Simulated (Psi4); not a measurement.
**SiHCl2O (SMILES [O][SiH](Cl)Cl) at UHF/6-311+G(d,p) (ints tolerance 1e-12, sweep point 6)**

Aim: the vertical doublet–quartet gap of SiHCl2O at UHF/6-311+G** (ints tolerance 1e-12, sweep point 6), from 2 runs. 

The results are computed with Psi4 1.11.

4 further runs of the same task are left out: 4 set aside as unsound or not needed.

### Step 1. The system as given

SiHCl2O: 5 atoms, total charge 0, spin state doublet. As SMILES, `[O][SiH](Cl)Cl`. The coordinates come from a PBE0-D4/def2-TZVP relaxation.

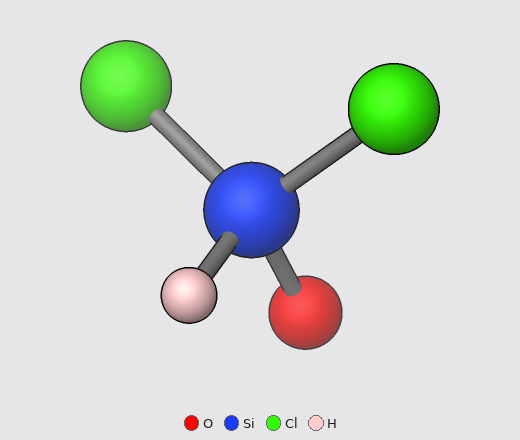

Viewed from a chosen angle; oxygen red, silicon blue, chlorine green, hydrogen pink.

### Step 2. A single-point energy at UHF/6-311+G(d,p) (ints tolerance 1e-12, sweep point 6)

input.in

```
memory 1600 MB

molecule system {
  0 2
  O      0.17404378    -1.35871308     2.86690350
  Si     0.15930391    -0.07558904     0.02815692
  Cl    -0.98964957     3.58027512     0.11489535
  Cl    -2.10156442    -1.99573976    -2.39957423
  H      2.85197467    -0.28931707    -0.68842723
  units au
  symmetry c1
}

set {
  reference uhf
  puream true
  scf_type direct
  ints_tolerance 1e-12
  maxiter 100
}

energy("hf/6-311+G**")
```

On the command line:

```
psi4 input.in input.out -n 1
```

input.out:

```text
[...]
  Running in c1 symmetry.
[...]
  Nuclear repulsion =  266.665462402064918
[...]
  Multiplicity = 2
[...]
  Nalpha       = 29
  Nbeta        = 28
[...]
    Number of basis functions: 118
[...]
   @DF-UHF iter   1: -1283.13828516632157   -3.21095e-01   5.68274e-03 ADIIS/DIIS
[...]
   @UHF iter  16: -1283.50860855820338   -7.64505e-08   6.62682e-07 DIIS
[...]
   @S^2 Observed:                7.562911998E-01
[...]
    Orbital Energies [Eh]
    ---------------------
    Alpha Occupied:
       1A   -104.859043     2A   -104.859038     3A    -68.907215
       4A    -20.658236     5A    -10.587010     6A    -10.587003
       7A     -8.055157     8A     -8.055150     9A     -8.052502
      10A     -8.052497    11A     -8.052419    12A     -8.052413
      13A     -6.246003    14A     -4.353918    15A     -4.353844
      16A     -4.352614    17A     -1.412521    18A     -1.148014
      19A     -1.118743    20A     -0.751965    21A     -0.703000
      22A     -0.630857    23A     -0.626312    24A     -0.570711
      25A     -0.554162    26A     -0.514748    27A     -0.493745
      28A     -0.489267    29A     -0.479237
    Alpha Virtual:
[...]
  @UHF Final Energy: -1283.50860855820338
   => Energetics <=
    Nuclear Repulsion Energy =            266.6654624020649180
    One-Electron Energy =               -2306.1809536435312111
    Two-Electron Energy =                 756.0068826832630293
    Total Energy =                      -1283.5086085582033775
  UHF NO Occupations:
  HONO-2 :   27  A 1.9992592
  HONO-1 :   28  A 1.9986135
[...]
 Multipole Moments:
 ------------------------------------------------------------------------------------
     Multipole            Electronic (a.u.)      Nuclear  (a.u.)        Total (a.u.)
 ------------------------------------------------------------------------------------
 L = 1.  Multiply by 2.5417464519 to convert [e a0] to [Debye]
 Dipole X            :         -2.1519978            2.5234885            0.3714907
 Dipole Y            :          0.8477707           -0.7906295            0.0571412
 Dipole Z            :         -0.9285476            0.6373724           -0.2911752
 Magnitude           :                                                    0.4754508
[...]
```

It took 9 s on 1 thread of Intel Xeon Platinum 8375C at 2.90GHz (Ice Lake), shared host; peak memory 0.26 GiB.

### Step 3. The quartet

calc.inp

```
memory 1.6 GB

molecule {
  0 4
  O      0.17404378    -1.35871308     2.86690350
  Si     0.15930391    -0.07558904     0.02815692
  Cl    -0.98964957     3.58027512     0.11489535
  Cl    -2.10156442    -1.99573976    -2.39957423
  H      2.85197467    -0.28931707    -0.68842723
  units au
  symmetry c1
}

set globals {
  basis 6-311+G**
  reference uhf
  puream true
  scf_type direct
  ints_tolerance 1e-12
  maxiter 100
}

result = energy("scf")
print_variables()
```

On the command line:

```
psi4 -n 1 calc.inp calc.out
```

calc.out:

```text
[...]
  Running in c1 symmetry.
[...]
  Nuclear repulsion =  266.665462402064918
[...]
  Multiplicity = 4
[...]
  Nalpha       = 30
  Nbeta        = 27
[...]
    Number of basis functions: 118
[...]
   @DF-UHF iter   1: -1282.81307128842286    4.11914e-03   5.66542e-03 DIIS/ADIIS
[...]
   @UHF iter  29: -1283.18826631373599   -6.76384e-08   7.39094e-07 DIIS
[...]
   @S^2 Observed:                3.780757465E+00
[...]
    Orbital Energies [Eh]
    ---------------------
    Alpha Occupied:
       1A   -104.914905     2A   -104.914772     3A    -68.837943
       4A    -20.644630     5A    -10.643244     6A    -10.643112
       7A     -8.121003     8A     -8.120862     9A     -8.107411
      10A     -8.107281    11A     -8.104002    12A     -8.103874
      13A     -6.190309    14A     -4.295659    15A     -4.293389
      16A     -4.289419    17A     -1.400096    18A     -1.214360
      19A     -1.191486    20A     -0.769653    21A     -0.700156
      22A     -0.651081    23A     -0.639245    24A     -0.602995
      25A     -0.589977    26A     -0.565522    27A     -0.564302
      28A     -0.536588    29A     -0.509696    30A     -0.147656
    Alpha Virtual:
[...]
  @UHF Final Energy: -1283.18826631373599
   => Energetics <=
    Nuclear Repulsion Energy =            266.6654624020649180
    One-Electron Energy =               -2305.3029424180640490
    Two-Electron Energy =                 755.4492137022633642
    Total Energy =                      -1283.1882663137357667
  UHF NO Occupations:
  HONO-2 :   28  A 1.0000000
  HONO-1 :   29  A 1.0000000
[...]
 Multipole Moments:
 ------------------------------------------------------------------------------------
     Multipole            Electronic (a.u.)      Nuclear  (a.u.)        Total (a.u.)
 ------------------------------------------------------------------------------------
 L = 1.  Multiply by 2.5417464519 to convert [e a0] to [Debye]
 Dipole X            :         -2.6006326            2.5234885           -0.0771441
 Dipole Y            :          0.9616113           -0.7906295            0.1709818
 Dipole Z            :         -0.9858021            0.6373724           -0.3484297
 Magnitude           :                                                    0.3957136
[...]
```

Run time: 10 s. Hardware: 1 thread of Intel Xeon Platinum 8375C at 2.90GHz (Ice Lake), shared host; peak memory 0.25 GiB.

### Step 4. Results

Level: UHF/6-311+G** (ints tolerance 1e-12, sweep point 6).

| quantity | value |
| --- | --- |
| doublet: total energy | -1283.50861 Eh |
| doublet: dipole moment | 1.21 D |
| doublet: HOMO energy (highest over α and β) | -12.99 eV |
| doublet: LUMO energy (lowest over α and β) | 0.25 eV |
| doublet: ⟨S²⟩ | 0.756 |
| quartet: total energy | -1283.18827 Eh |
| quartet: dipole moment | 1.01 D |
| quartet: HOMO energy (highest over α and β) | -4.02 eV |
| quartet: ⟨S²⟩ | 3.781 |
| vertical energy of the quartet above the doublet | 8.717 eV |

In words: At this shape the quartet lies 8.72 eV (201 kcal/mol) above the doublet.
